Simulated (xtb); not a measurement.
# doublet C2H9ClGeSi+: levels of theory compared

We compute a comparison of 3 runs (GFN2-xTB, GFN0-xTB, GFN1-xTB) of doublet C2H9ClGeSi+. 

The results are computed with xtb 6.7.1.

17 further runs of the same task are left out: 17 set aside as unsound or not needed.

### Step 1. The molecule

The species is C2H9ClGeSi+ (14 atoms), meant as a doublet with charge +1. SMILES of the parent species: `CC[SiH2][GeH2][Cl]`. Geometry: a GFN2-xTB relaxation, a rough one for these elements and not checked as a minimum. This is one conformer, not always the lowest. That shape belongs to the parent species and isn't relaxed for this state.

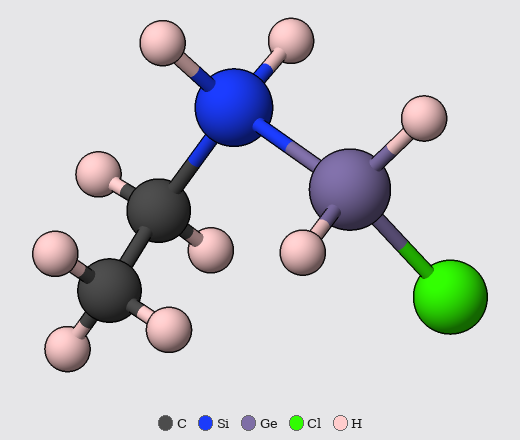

Viewed from a chosen angle; carbon dark grey, silicon blue, germanium purple, chlorine green, hydrogen pink.

### Step 2. Energy and forces at GFN2-xTB (run 1)

Contents of start.xyz:

```xyz
14
C2H9ClGeSi
C     -0.56178000     1.12518000     1.29157000
C      0.84575000     0.64561000     0.95381000
Si     0.83585000    -1.02420000     0.03972000
Ge    -0.64923000    -0.89795000    -1.79825000
Cl    -0.21976000     0.71468000    -3.11019000
H     -1.15134000     1.24689000     0.38190000
H     -1.07044000     0.41083000     1.93598000
H     -0.53345000     2.08493000     1.80473000
H      1.43309000     0.56835000     1.86977000
H      1.33622000     1.39656000     0.33108000
H      2.18744000    -1.35791000    -0.42139000
H      0.36628000    -2.08751000     0.93396000
H     -2.13531000    -0.71414000    -1.48844000
H     -0.68332000    -2.11133000    -2.72423000
```

Started as:

```console
$ xtb start.xyz --grad --json --gfn 2 --chrg 1 -u 1 > run.log
```

Output:

```text
* xtb version 6.7.1
[...]
          :  # basis functions                  47          :
[...]
          :  # electrons                        31          :
[...]
          :  Hamiltonian                  GFN2-xTB          :
[...]
          :  net charge                          1          :
          :  unpaired electrons                  1          :
[...]
   *** convergence criteria satisfied after 19 iterations ***
[...]
         ::                     SUMMARY                     ::
         :::::::::::::::::::::::::::::::::::::::::::::::::::::
         :: total energy             -16.649325748040 Eh    ::
         :: gradient norm              0.059132626590 Eh/a0 ::
         :: HOMO-LUMO gap              4.657861276489 eV    ::
         ::.................................................::
         :: SCC energy               -16.794192628203 Eh    ::
         :: -> isotropic ES            0.095239935409 Eh    ::
         :: -> anisotropic ES         -0.009750914843 Eh    ::
         :: -> anisotropic XC         -0.000338208443 Eh    ::
         :: -> dispersion             -0.008668328157 Eh    ::
         :: repulsion energy           0.144866880163 Eh    ::
         :: add. restraining           0.000000000000 Eh    ::
         :: total charge               1.000000000000 e     ::
         :::::::::::::::::::::::::::::::::::::::::::::::::::::
[...]
        16        1.0001           -0.5682116             -15.4618 (HOMO)
        17                         -0.3970383             -10.8040 (LUMO)
[...]
     #   Z          covCN         q      C6AA      α(0)
     1   6 C        3.766    -0.123    22.898     6.820
     2   6 C        3.698    -0.144    23.451     6.926
     3  14 Si       3.654     0.540    96.503    18.833
     4  32 Ge       3.605     0.155   169.241    23.387
     5  17 Cl       0.816     0.000    99.098    15.229
     6   1 H        0.924     0.069     2.097     2.264
     7   1 H        0.925     0.073     2.053     2.241
     8   1 H        0.925     0.103     1.761     2.075
     9   1 H        0.924     0.103     1.761     2.075
    10   1 H        0.924     0.096     1.823     2.112
    11   1 H        0.917    -0.003     3.108     2.757
    12   1 H        0.917     0.009     2.907     2.666
    13   1 H        0.930     0.056     2.247     2.344
    14   1 H        0.931     0.065     2.138     2.286
[...]
molecular dipole:
                 x           y           z       tot (Debye)
 q only:        0.368      -1.123      -0.433
   full:        0.263      -0.834      -1.038       3.450
molecular quadrupole (traceless):
[...]
          | TOTAL ENERGY              -16.649325748040 Eh   |
          | GRADIENT NORM               0.059132626590 Eh/α |
          | HOMO-LUMO GAP               4.657861276489 eV   |
           -------------------------------------------------
[...]
```

Standard error:

```text
normal termination of xtb
```

Wall time 0.058 s (1 thread of Intel Xeon Platinum 8259CL at 2.50GHz (Skylake/Cascade Lake), shared host).

### Step 3. Energy and gradient at GFN0-xTB (run 2)

Contents of detailed.inp:

```
$chrg 1
$spin 1
$end
```

Contents of in.coord:

```
$coord angs
    -0.5617800     1.1251800     1.2915700  C
     0.8457500     0.6456100     0.9538100  C
     0.8358500    -1.0242000     0.0397200  Si
    -0.6492300    -0.8979500    -1.7982500  Ge
    -0.2197600     0.7146800    -3.1101900  Cl
    -1.1513400     1.2468900     0.3819000  H
    -1.0704400     0.4108300     1.9359800  H
    -0.5334500     2.0849300     1.8047300  H
     1.4330900     0.5683500     1.8697700  H
     1.3362200     1.3965600     0.3310800  H
     2.1874400    -1.3579100    -0.4213900  H
     0.3662800    -2.0875100     0.9339600  H
    -2.1353100    -0.7141400    -1.4884400  H
    -0.6833200    -2.1113300    -2.7242300  H
$end
```

Started as:

```console
$ xtb in.coord --grad --gfn 0 --json -I detailed.inp --parallel 1 > run.log 2> xtb.err
```

Output:

```text
* xtb version 6.7.1
[...]
          :  # basis functions                  56          :
[...]
          :  # electrons                        31          :
[...]
 Zeroth order Hamiltonian       ...        0 min,  0.001 sec ( 10.346%)
[...]
         ::                     SUMMARY                     ::
         :::::::::::::::::::::::::::::::::::::::::::::::::::::
         :: total energy             -15.735599373003 Eh    ::
         :: gradient norm              0.044191467517 Eh/a0 ::
         :: HOMO-LUMO gap              4.652524354268 eV    ::
         ::.................................................::
         :: H0 energy                -17.117888350226 Eh    ::
         :: repulsion energy           0.168496477094 Eh    ::
         :: electrostat energy         1.217545982970 Eh    ::
         :: -> Gsolv                   0.000000000000 Eh    ::
         ::    -> Gsasa                0.000000000000 Eh    ::
         ::    -> Gshift               0.000000000000 Eh    ::
         :: dispersion energy         -0.003753482841 Eh    ::
         :: short-range corr.          0.000000000000 Eh    ::
         :: add. restraining           0.000000000000 Eh    ::
         :: total charge               1.000000000000 e     ::
         :::::::::::::::::::::::::::::::::::::::::::::::::::::
[...]
        16        1.0000           -0.4097571             -11.1501 (HOMO)
        17                         -0.2387799              -6.4975 (LUMO)
[...]
     #   Z          covCN         q      C6AA      α(0)
     1   6 C        3.766    -0.336    30.876     8.015
     2   6 C        3.698    -0.402    32.939     8.304
     3  14 Si       3.654     0.409   140.806    21.955
     4  32 Ge       3.605     0.571   175.738    23.675
     5  17 Cl       0.816    -0.194   103.159    15.525
     6   1 H        0.924     0.164     1.302     1.785
     7   1 H        0.925     0.191     1.145     1.673
     8   1 H        0.925     0.224     0.985     1.552
     9   1 H        0.924     0.221     0.997     1.561
    10   1 H        0.924     0.208     1.059     1.609
    11   1 H        0.917    -0.004     3.131     2.768
    12   1 H        0.917    -0.015     3.327     2.853
    13   1 H        0.930    -0.027     3.564     2.952
    14   1 H        0.931    -0.010     3.243     2.816
[...]
     #   Z sym  total        # sym  WBO       # sym  WBO       # sym  WBO
 ---------------------------------------------------------------------------
     1   6 C    3.977 --     2 C    1.021     8 H    0.976     7 H    0.974
                             6 H    0.958
     2   6 C    3.938 --     1 C    1.021     9 H    0.947    10 H    0.945
                             3 Si   0.886
     3  14 Si   3.362 --     2 C    0.886    11 H    0.835    12 H    0.833
                             4 Ge   0.572
     4  32 Ge   3.821 --     5 Cl   1.292    13 H    0.866    14 H    0.864
                             3 Si   0.572
     5  17 Cl   1.472 --     4 Ge   1.292
     6   1 H    0.978 --     1 C    0.958
     7   1 H    0.982 --     1 C    0.974
     8   1 H    0.984 --     1 C    0.976
     9   1 H    0.985 --     2 C    0.947
[...]
          | TOTAL ENERGY              -15.735599373003 Eh   |
          | GRADIENT NORM               0.044191467517 Eh/α |
          | HOMO-LUMO GAP               4.652524354268 eV   |
           -------------------------------------------------
[...]
```

Standard error:

```text
normal termination of xtb
```

Wall time 0.051 s (1 thread of Intel Xeon Platinum 8259CL at 2.50GHz (Skylake/Cascade Lake), shared host).

### Step 4. Energy and forces at GFN1-xTB (run 3)

Contents of geom.xyz:

```xyz
14

C     -0.56178     1.12518     1.29157
C      0.84575     0.64561     0.95381
Si     0.83585    -1.02420     0.03972
Ge    -0.64923    -0.89795    -1.79825
Cl    -0.21976     0.71468    -3.11019
H     -1.15134     1.24689     0.38190
H     -1.07044     0.41083     1.93598
H     -0.53345     2.08493     1.80473
H      1.43309     0.56835     1.86977
H      1.33622     1.39656     0.33108
H      2.18744    -1.35791    -0.42139
H      0.36628    -2.08751     0.93396
H     -2.13531    -0.71414    -1.48844
H     -0.68332    -2.11133    -2.72423
```

Started as:

```console
$ xtb geom.xyz --chrg 1 -u 1 --grad --gfn 1 -P 1 | tee xtb.out
```

Output:

```text
* xtb version 6.7.1
[...]
          :  # basis functions                  56          :
[...]
          :  # electrons                        31          :
[...]
          :  Hamiltonian                  GFN1-xTB          :
[...]
          :  net charge                          1          :
          :  unpaired electrons                  1          :
[...]
   *** convergence criteria satisfied after 13 iterations ***
[...]
         ::                     SUMMARY                     ::
         :::::::::::::::::::::::::::::::::::::::::::::::::::::
         :: total energy             -16.407014051734 Eh    ::
         :: gradient norm              0.053639383187 Eh/a0 ::
         :: HOMO-LUMO gap              4.283507713905 eV    ::
         ::.................................................::
         :: SCC energy               -16.550504021892 Eh    ::
         :: -> electrostatic           0.093070472305 Eh    ::
         :: repulsion energy           0.149489778244 Eh    ::
         :: dispersion energy         -0.005999808085 Eh    ::
         :: halogen bond corr.         0.000000000000 Eh    ::
         :: add. restraining           0.000000000000 Eh    ::
         :: total charge               1.000000000082 e     ::
         :::::::::::::::::::::::::::::::::::::::::::::::::::::
[...]
        16        1.0000           -0.5832917             -15.8722 (HOMO)
        17                         -0.4258757             -11.5887 (LUMO)
[...]
     #   Z sym  total        # sym  WBO       # sym  WBO       # sym  WBO
 ---------------------------------------------------------------------------
     1   6 C    3.993 --     2 C    0.980     7 H    0.971     8 H    0.966
                             6 H    0.960
     2   6 C    3.980 --     3 Si   1.037     1 C    0.980    10 H    0.911
                             9 H    0.902
     3  14 Si   3.823 --     2 C    1.037    12 H    0.869    11 H    0.862
                             4 Ge   0.640
     4  32 Ge   4.064 --     5 Cl   1.492    13 H    0.855    14 H    0.849
                             3 Si   0.640
     5  17 Cl   1.673 --     4 Ge   1.492
     6   1 H    1.002 --     1 C    0.960
     7   1 H    0.997 --     1 C    0.971
     8   1 H    0.996 --     1 C    0.966
     9   1 H    0.989 --     2 C    0.902
[...]
          | TOTAL ENERGY              -16.407014051734 Eh   |
          | GRADIENT NORM               0.053639383187 Eh/α |
          | HOMO-LUMO GAP               4.283507713905 eV   |
           -------------------------------------------------
[...]
```

Standard error:

```text
normal termination of xtb
```

Run time: 0.063 s. Hardware: 1 thread of Intel Xeon Platinum 8259CL at 2.50GHz (Skylake/Cascade Lake), shared host.

### Step 5. All runs side by side

```tsv
run	level	energy (Eh)	HOMO energy (eV)	LUMO energy (eV)	dispersion energy (kJ/mol)	wall time
1	GFN2-xTB	-16.649326	-15.46	-10.80	-22.76	0.058 s
2	GFN0-xTB	-15.735599	-11.15	-6.50	-9.85	0.051 s
3	GFN1-xTB	-16.407014	-15.87	-11.59	-15.75	0.063 s
```

### Step 6. Outcome

| quantity | value |
| --- | --- |
| run 3: total energy | -16.40701 Eh |
| run 3: HOMO energy (partly filled) | -15.87 eV |
| run 3: LUMO energy | -11.59 eV |
| run 3: dispersion energy | -15.75 kJ/mol |
| run 3: largest force on an atom | 2.151 eV/Å |

In words: Force-field and semi-empirical energies have zeros of their own, so their totals don't compare. All runs together took 0.17 s, the longest 0.063 s.
